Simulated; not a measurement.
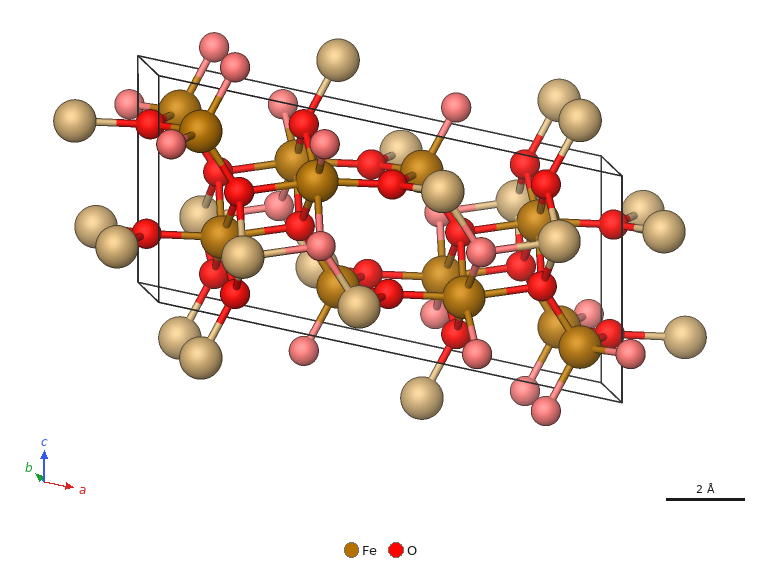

Figure 1. The input geometry (ball-and-stick view of the cell 2 times as large as that of the calculation, set on its symmetry axes, seen slightly off an axis; neighbours outside the cell are drawn fainter).

## Fe2O3: geometry relaxation (part 1 of 3)

- system: Fe2O3 (C2/m, 10 atoms in the cell)
- method: DFT PBE+U, scalar-relativistic, plane waves, PAW, Ueff = 5.3 eV on Fe d, spin-polarised

The structure was built on a prototype by a generator; it need not be a known phase. Figures and captions count atoms from 1; the log counts them from 0 in places.

The input:
```yaml
crystal:
  lattice:
    - [6.27873211, -1.56125244, 0.0]
    - [6.27873211, 1.56125244, 0.0]
    - [-1.42496365, 0.0, 5.7883276]
  atoms:
    - { symbol: Fe, position: [0.0905, 0.0905, 0.7946], spin: 4.2 }
    - { symbol: Fe, position: [0.9095, 0.9095, 0.2054], spin: 4.2 }
    - { symbol: Fe, position: [0.65866, 0.65866, 0.31402], spin: 4.41 }
    - { symbol: Fe, position: [0.34134, 0.34134, 0.68598], spin: 4.41 }
    - { symbol: O, position: [0.1645, 0.1645, 0.1098], spin: 0.39 }
    - { symbol: O, position: [0.8355, 0.8355, 0.8902], spin: 0.39 }
    - { symbol: O, position: [0.1733, 0.1733, 0.5632], spin: 0.38 }
    - { symbol: O, position: [0.8267, 0.8267, 0.4368], spin: 0.38 }
    - { symbol: O, position: [0.4959, 0.4959, 0.2566], spin: 0.38 }
    - { symbol: O, position: [0.5041, 0.5041, 0.7434], spin: 0.38 }
basis:
  ecutwfc: 420
kpoints:
  mp_grid: { grid: [10, 10, 6] }
hamiltonian:
  xc: pbe
  hubbard: { sites: [{ species: Fe, l: d, u_eff: 5.3 }] }
scf:
  occupations: { method: gaussian, width: 0.02 }
output:
  forces: true
  stress: true
  eigenvalues: true
  populations: true
  write_density: true
  write_potential: true
  elf: true
  volumetric_format: npy
magnetization:
  spin_polarized: true
relax:
  adjacent_minimum: "off"
  f_tol: 0.005
  max_steps: 80
  cell: { stress_tol: 0.05 }
```

Command:
```bash
dft run input.yaml --threads 4 --pin off --max-ram 10240MiB --backend cpu --events-out ev --progress --plain --runs-dir out
```

What the program printed:
```
Warning: where an SCF of this run starts from atoms to list the orders of its open shells, Fe (sites 0, 1, from 0) starts with 4.00 μB on its 3d shell, in the place of the 4.20 μB that the deck gives it: its open shells can hold no more by Hund's first rule. To start from spheres of the given moment, type scf.initial_density.shell_occupations: []
Warning: where an SCF of this run starts from atoms to list the orders of its open shells, Fe (sites 2, 3, from 0) starts with 4.00 μB on its 3d shell, in the place of the 4.41 μB that the deck gives it: its open shells can hold no more by Hund's first rule. To start from spheres of the given moment, type scf.initial_density.shell_occupations: []
basis.fft_grid_basis auto: the FFT boxes are laid along the combinations [[1, -1, 0], [0, 1, 0], [0, 0, 1]] of the cell's own vectors, 3.123, 6.470 and 5.961 Å long. The dense box has 24×45×40 points. Along the cell's own vectors, as sized, it would have 45×45×40, 1.88 times as many. Of the 4 symmetry operations that the crystal satisfies within crystal.symmetry.tolerance (time reversal apart; of a slab, those that keep its plane) the dense box along the cell's own vectors carries 4, and the one as laid loses 2 of those. basis.fft_grid_basis: typed keeps the cell's own vectors: state it where this run's energies or levels are differenced outside the engine with another run's, or held beside a run that keeps those vectors. Those combinations have planes normal to reciprocal vector 3, as the cell's own vectors have. Each planar average written beside output.write_density, output.write_potential has a row for each plane of the box: 40. The volumetric files lie along those combinations, not along the cell's own vectors: a cube or XSF file states them, and fields.json those of NumPy files.
Fe: projections on atomic orbitals take those of the free atom [Ne] 3s2 3p6 3d6 4s2, of charge +0.00 (hamiltonian.pseudopotentials.projection_atoms); the dataset's partial waves leave at most 1.1e-6 of an orbital's norm unspanned inside its sphere
O: projections on atomic orbitals take those of the free atom [He] 2s2 2p4, of charge +0.00 (hamiltonian.pseudopotentials.projection_atoms); the dataset's partial waves leave at most 1.9e-8 of an orbital's norm unspanned inside its sphere
Engine: dft, aarch64-unknown-linux-gnu
Pseudopotentials: kind: paw
Pseudopotential: Fe, paw, valence charge 16, recommended cutoff 420 eV (normal), Fe.paw
Pseudopotential: O, paw, valence charge 6, recommended cutoff 420 eV (normal), O.paw
Functional definition: PBE
  parameter kappa = 0.804
  parameter beta = 0.06672455060314922
  exchange = pbe_x(kappa = kappa, mu = beta*pi^2/3)
  correlation = pbe_c(beta = beta)
Crystal: 10 atoms, lattice volume = 113.482 Å³
Basis set: ecut = 420 eV, 2227 PW (Γ), FFT grids on a1−a2, a2, a3, exchange–correlation on 48×90×80 points (8 copies of the dense FFT grid, shifted against one another)
Bands: 72, of which v1, the nominal top of the filled ones, is band 50 counted from 1 (49 counted from 0)
Symmetry: 4 space group operations
Space group: C2/m (ITA 12), of the structure as read, at distance tolerance 4.8e-5 Å
Magnetic group: BNS 12.58 (UNI 65), of the structure as read, at distance tolerance 4.8e-5 Å
k-points: 172 of 600
Non-local potential: Fe, projectors of the file, l = 0: 3, l = 1: 2, l = 2: 3, l = 3: 1
Non-local potential: O, projectors of the file, l = 0: 2, l = 1: 2, l = 2: 1
PAW form: soft (Blöchl's): semilocal exchange-correlation on the pseudo side does not see the compensation charge
PAW one-centre angular grid: Fe, 590 points (default); XC on 64 Gauss nodes
PAW one-centre angular grid: O, 110 points (default); XC on 64 Gauss nodes
Initial density: superposition of atomic densities (chi_scale 0.1, normalization cell, long waves kept (reshape's long-wave potential 0.03 eV rms))
Starting moments: Σ|m| = 19.52 μB on 10 of 10 sites
Initial wavefunctions: pseudopotential atomic-orbital guess
Functional: x = pbe(κ = 0.804, μ = 0.2195149727645171), c = pbe(β = 0.06672455060314922)
SCF iter   1: F=—  HF=-21313.825177 eV  |F-HF|=—  |Δ(HF+E_count)|=         —  Δρ=8.77e-2 (↑8.77e-2 ↓4.60e-2)  dr2=4.32e0  dr2_m=3.84e0  M=20.000 μB ∫|m|=20.000 μB  β_m=1.00  ethr=3.10e-3  ⟨swp⟩=5.5  Hψ=83993  notcnv=0  defer=52
preconditioner: auto → Resta (q_TF=auto, 2.671 Å⁻¹)  ε∞=5.5  [insulator: Δε(μ)=0.278 eV  Ē_g=13.481 eV  σ=0.020 eV  W_gap=1.00  n_scr=42 (ndim 8)  ℏωp=28.7 eV  f_vac=0.000  D(μ)=0.00/eV (n_scr^D=0)  ε∞_Penn≈5.5]
spin=Collinear: Resta preconditioning applied to the charge; magnetization (m = ρ↑ − ρ↓) channel mixes plain (no charge-response kernel on spin).
SCF iter   2: F=—  HF=-21313.373269 eV  |F-HF|=—  |Δ(HF+E_count)|=   4.52e-1  Δρ=2.52e-2 (↑2.52e-2 ↓2.41e-2)  dr2=1.55e0  dr2_m=2.28e-1  M=20.000 μB ∫|m|=20.000 μB  β_m=0.30  ethr=3.10e-3  ⟨swp⟩=2.1  Hψ=44350  notcnv=0  defer=2971
SCF iter   3: F=—  HF=-21313.793151 eV  |F-HF|=—  |Δ(HF+E_count)|=   4.20e-1  Δρ=1.78e-2 (↑1.64e-2 ↓1.78e-2)  dr2=5.97e-1  dr2_m=1.20e-1  M=20.000 μB ∫|m|=20.000 μB  β_m=0.30  ethr=1.55e-3  ⟨swp⟩=2.4  Hψ=30118  notcnv=0  defer=2971
SCF iter   4: F=—  HF=-21314.140415 eV  |F-HF|=—  |Δ(HF+E_count)|=   3.47e-1  Δρ=1.18e-2 (↑9.79e-3 ↓1.18e-2)  dr2=9.79e-2  dr2_m=7.04e-2  M=20.000 μB ∫|m|=20.000 μB  β_m=0.30  ethr=5.97e-4  ⟨swp⟩=2.2  Hψ=38696  notcnv=0  defer=2971
SCF iter   5: F=—  HF=-21314.294109 eV  |F-HF|=—  |Δ(HF+E_count)|=   1.54e-1  Δρ=9.42e-3 (↑6.46e-3 ↓9.42e-3)  dr2=2.20e-2  dr2_m=6.22e-2  M=20.000 μB ∫|m|=20.000 μB  β_m=0.30  ethr=9.79e-5  ⟨swp⟩=2.0  Hψ=37063  notcnv=0  defer=2971
SCF iter   6: F=—  HF=-21314.359160 eV  |F-HF|=—  |Δ(HF+E_count)|=   6.51e-2  Δρ=6.29e-3 (↑5.11e-3 ↓6.29e-3)  dr2=5.99e-3  dr2_m=3.23e-2  M=20.000 μB ∫|m|=20.000 μB  β_m=0.30  ethr=2.20e-5  ⟨swp⟩=2.4  Hψ=35191  notcnv=0  defer=2971
SCF iter   7: F=—  HF=-21314.397187 eV  |F-HF|=—  |Δ(HF+E_count)|=   3.80e-2  Δρ=4.64e-3 (↑4.64e-3 ↓2.73e-3)  dr2=4.52e-3  dr2_m=1.36e-2  M=20.000 μB ∫|m|=20.000 μB  β_m=0.30  ethr=5.99e-6  ⟨swp⟩=2.0  Hψ=43480  notcnv=0  defer=2984
SCF iter   8: F=—  HF=-21314.415073 eV  |F-HF|=—  |Δ(HF+E_count)|=   1.79e-2  Δρ=3.11e-3 (↑3.02e-3 ↓3.11e-3)  dr2=2.05e-4  dr2_m=9.73e-3  M=20.000 μB ∫|m|=20.000 μB  β_m=0.30  ethr=4.52e-6  ⟨swp⟩=2.0  Hψ=37605  notcnv=0  defer=2982
Mixer restart at iter 8: flushing history
spin-set hold released at iteration 8 (site moments contracting): the magnetisation degrees of freedom join the quasi-Newton model from the next iteration; the mixer history was flushed
SCF iter   9: F=—  HF=-21314.425088 eV  |F-HF|=—  |Δ(HF+E_count)|=   1.00e-2  Δρ=2.43e-3 (↑2.28e-3 ↓2.43e-3)  dr2=2.53e-4  dr2_m=5.72e-3  M=20.000 μB ∫|m|=20.000 μB  β_m=0.65  ethr=2.05e-7  ⟨swp⟩=2.0  Hψ=39077  notcnv=0  defer=2982
SCF iter  10: F=—  HF=-21314.437161 eV  |F-HF|=—  |Δ(HF+E_count)|=   1.21e-2  Δρ=2.80e-4 (↑2.80e-4 ↓2.38e-4)  dr2=8.46e-5  dr2_m=3.02e-5  M=20.000 μB ∫|m|=20.000 μB  β_m=0.75  ethr=2.05e-7  ⟨swp⟩=2.5  Hψ=46108  notcnv=0  defer=2981
SCF iter  11: F=—  HF=-21314.437207 eV  |F-HF|=—  |Δ(HF+E_count)|=   4.65e-5  Δρ=2.21e-4 (↑8.23e-5 ↓2.21e-4)  dr2=9.44e-5  dr2_m=8.64e-6  M=20.000 μB ∫|m|=20.000 μB  β_m=0.71  ethr=8.46e-8  ⟨swp⟩=2.0  Hψ=41161  notcnv=0  defer=2980
SCF iter  12: F=—  HF=-21314.437201 eV  |F-HF|=—  |Δ(HF+E_count)|=   6.11e-6  Δρ=1.00e-4 (↑4.81e-5 ↓1.00e-4)  dr2=1.52e-5  dr2_m=1.42e-6  M=20.000 μB ∫|m|=20.000 μB  β_m=0.70  ethr=8.46e-8  ⟨swp⟩=2.3  Hψ=35383  notcnv=0  defer=2980
SCF iter  13: F=—  HF=-21314.437202 eV  |F-HF|=—  |Δ(HF+E_count)|=   5.63e-7  Δρ=3.16e-5 (↑2.45e-5 ↓3.16e-5)  dr2=1.95e-6  dr2_m=2.50e-7  M=20.000 μB ∫|m|=20.000 μB  β_m=0.78  ethr=1.52e-8  ⟨swp⟩=2.3  Hψ=33896  notcnv=0  defer=2980
SCF iter  14: F=—  HF=-21314.437202 eV  |F-HF|=—  |Δ(HF+E_count)|=   6.16e-7  Δρ=2.91e-5 (↑1.18e-5 ↓2.91e-5)  dr2=1.57e-6  dr2_m=1.01e-7  M=20.000 μB ∫|m|=20.000 μB  β_m=0.70  ethr=1.95e-9  ⟨swp⟩=2.1  Hψ=35208  notcnv=0  defer=2980
iter 15 did not close the SCF: its close was put off until two iterations running show no level that it waits for move by more than its bar (scf_convergence_deferred on its scf_iter line)
SCF iter  15: F=-21314.437202 eV  HF=-21314.437202 eV  |F-HF|=2.51e-8  |Δ(HF+E_count)|=   1.62e-7  Δρ=6.20e-6 (↑4.89e-6 ↓6.20e-6)  dr2=9.24e-8  dr2_m=5.75e-9  M=20.000 μB ∫|m|=20.000 μB  β_m=0.67  ethr=1.00e-10  ⟨swp⟩=12.1  Hψ=167456  notcnv=0
iter 16 did not close the SCF: its close was put off until two iterations running show no level that it waits for move by more than its bar (scf_convergence_deferred on its scf_iter line)
SCF iter  16: F=-21314.437202 eV  HF=-21314.437202 eV  |F-HF|=5.44e-9  |Δ(HF+E_count)|=   1.06e-8  Δρ=3.47e-6 (↑1.93e-6 ↓3.47e-6)  dr2=2.84e-8  dr2_m=1.61e-9  M=20.000 μB ∫|m|=20.000 μB  β_m=0.84  ethr=9.24e-11  ⟨swp⟩=5.1  Hψ=121013  notcnv=0
SCF iter  17: F=-21314.437202 eV  HF=-21314.437202 eV  |F-HF|=1.12e-8  |Δ(HF+E_count)|=   9.64e-9  Δρ=2.29e-6 (↑1.71e-6 ↓2.29e-6)  dr2=1.38e-8  dr2_m=3.12e-10  M=20.000 μB ∫|m|=20.000 μB  ethr=2.84e-11  ⟨swp⟩=5.0  Hψ=121218  notcnv=0
SCF 1 converged in 17 iterations: F = -21314.437202 eV  dr2 = 1.38e-8
  greatest PAW one-centre occupation: 1.002 electrons in one spin orbital (limit 2), on the Fe atom at site 1 (counted from 0), in its partial waves of l = 1
relax step   1: F+E_penalty+E_count = -21314.43720201 eV  Δ(F+E_penalty+E_count) = +0.000e0 eV  max|allowed force component| = 2.975e-1 eV/Å  Δτ_max = 0.0000 Å  P = +7.110 GPa  Ω = 113.482 Å³  (17 SCF iters, dr2 threshold 1.00e-7 eV, accepted)
Crystal: 10 atoms, lattice volume = 116.611 Å³
Basis set: ecut = 420 eV, 2265 PW (Γ), FFT grids on a1−a2, a2, a3, exchange–correlation on 48×90×80 points (8 copies of the dense FFT grid, shifted against one another)
Initial density: handed on by an earlier stage of this run
Starting moments: Σ|m| = 19.52 μB on 10 of 10 sites; this step starts from the density that it was given
Initial wavefunctions: those handed on with the density
iter 1 solved again at ethr=1.31e-5 eV; its pass at ethr=3.10e-3 eV (dr2=1.31e-2 eV) is discarded
SCF iter   1: F=—  HF=-21314.513771 eV  |F-HF|=—  |Δ(HF+E_count)|=         —  Δρ=2.30e-3 (↑2.17e-3 ↓2.30e-3)  dr2=1.31e-2  dr2_m=1.48e-3  M=20.000 μB ∫|m|=20.000 μB  β_m=0.30  ethr=1.31e-5  ⟨swp⟩=2.7  Hψ=105243  notcnv=0
preconditioner: auto → Resta (q_TF=auto, 2.659 Å⁻¹)  ε∞=5.4  [insulator: Δε(μ)=1.310 eV  Ē_g=13.542 eV  σ=0.020 eV  W_gap=1.00  n_scr=42 (ndim 8)  ℏωp=28.4 eV  f_vac=0.047  D(μ)=0.00/eV (n_scr^D=0)  ε∞_Penn≈5.4]
spin=Collinear: Resta preconditioning applied to the charge; magnetization (m = ρ↑ − ρ↓) channel mixes plain (no charge-response kernel on spin).
SCF iter   2: F=—  HF=-21314.512188 eV  |F-HF|=—  |Δ(HF+E_count)|=   1.58e-3  Δρ=1.24e-3 (↑1.24e-3 ↓1.15e-3)  dr2=3.34e-3  dr2_m=5.63e-4  M=20.000 μB ∫|m|=20.000 μB  β_m=0.42  ethr=1.31e-5  ⟨swp⟩=2.4  Hψ=33435  notcnv=0
SCF iter   3: F=—  HF=-21314.512407 eV  |F-HF|=—  |Δ(HF+E_count)|=   2.19e-4  Δρ=5.90e-4 (↑5.11e-4 ↓5.90e-4)  dr2=6.93e-4  dr2_m=1.12e-4  M=20.000 μB ∫|m|=20.000 μB  β_m=0.52  ethr=3.34e-6  ⟨swp⟩=2.1  Hψ=39090  notcnv=0
SCF iter   4: F=—  HF=-21314.512648 eV  |F-HF|=—  |Δ(HF+E_count)|=   2.41e-4  Δρ=2.22e-4 (↑1.79e-4 ↓2.22e-4)  dr2=1.46e-4  dr2_m=1.00e-5  M=20.000 μB ∫|m|=20.000 μB  β_m=0.61  ethr=6.93e-7  ⟨swp⟩=2.1  Hψ=35624  notcnv=0
SCF iter   5: F=—  HF=-21314.512711 eV  |F-HF|=—  |Δ(HF+E_count)|=   6.29e-5  Δρ=9.17e-5 (↑6.00e-5 ↓9.17e-5)  dr2=1.68e-5  dr2_m=1.47e-6  M=20.000 μB ∫|m|=20.000 μB  β_m=0.74  ethr=1.46e-7  ⟨swp⟩=2.1  Hψ=33521  notcnv=0
SCF iter   6: F=—  HF=-21314.512725 eV  |F-HF|=—  |Δ(HF+E_count)|=   1.38e-5  Δρ=6.04e-5 (↑3.44e-5 ↓6.04e-5)  dr2=7.08e-6  dr2_m=5.06e-7  M=20.000 μB ∫|m|=20.000 μB  β_m=0.70  ethr=1.68e-8  ⟨swp⟩=2.1  Hψ=35994  notcnv=0
SCF iter   7: F=-21314.512727 eV  HF=-21314.512727 eV  |F-HF|=1.15e-8  |Δ(HF+E_count)|=   1.71e-6  Δρ=1.18e-5 (↑1.18e-5 ↓1.16e-5)  dr2=3.87e-7  dr2_m=3.81e-8  M=20.000 μB ∫|m|=20.000 μB  ethr=1.00e-9  ⟨swp⟩=7.0  Hψ=162959  notcnv=0
SCF 2 converged in 7 iterations: F = -21314.512727 eV  dr2 = 3.87e-7
[... from here on the iterations of each SCF are left out, up to the last one ...]
relax step   2: F+E_penalty+E_count = -21314.51272668 eV  Δ(F+E_penalty+E_count) = -7.552e-2 eV  max|allowed force component| = 1.383e-1 eV/Å  Δτ_max = 0.0237 Å  P = +2.153 GPa  Ω = 116.611 Å³  energy of the carried Pulay correction = -1.311e-2 eV  (7 SCF iters, dr2 threshold 1.00e-6 eV, accepted)
Crystal: 10 atoms, lattice volume = 117.922 Å³
Basis set: ecut = 420 eV, 2287 PW (Γ), FFT grids on a1−a2, a2, a3, exchange–correlation on 48×90×80 points (8 copies of the dense FFT grid, shifted against one another)
preconditioner: auto → Resta (q_TF=auto, 2.654 Å⁻¹)  ε∞=5.4  [insulator: Δε(μ)=1.343 eV  Ē_g=13.467 eV  σ=0.020 eV  W_gap=1.00  n_scr=42 (ndim 8)  ℏωp=28.2 eV  f_vac=0.048  D(μ)=0.00/eV (n_scr^D=0)  ε∞_Penn≈5.4]
spin=Collinear: Resta preconditioning applied to the charge; magnetization (m = ρ↑ − ρ↓) channel mixes plain (no charge-response kernel on spin).
SCF 3 converged in 7 iterations: F = -21314.518624 eV  dr2 = 1.26e-7
relax step   3: F+E_penalty+E_count = -21314.51862395 eV  Δ(F+E_penalty+E_count) = -5.897e-3 eV  max|allowed force component| = 6.656e-2 eV/Å  Δτ_max = 0.0066 Å  P = +0.108 GPa  Ω = 117.922 Å³  energy of the carried Pulay correction = -1.850e-2 eV  (7 SCF iters, dr2 threshold 1.00e-6 eV, accepted)
```

The PBE+U cell relaxation behind this (10 atoms in its input) needed 9.9 min (wall time) on 4 threads of Arm Neoverse V1, with a peak memory of 2.6 GiB. The host was shared with other jobs. The program was a development build.
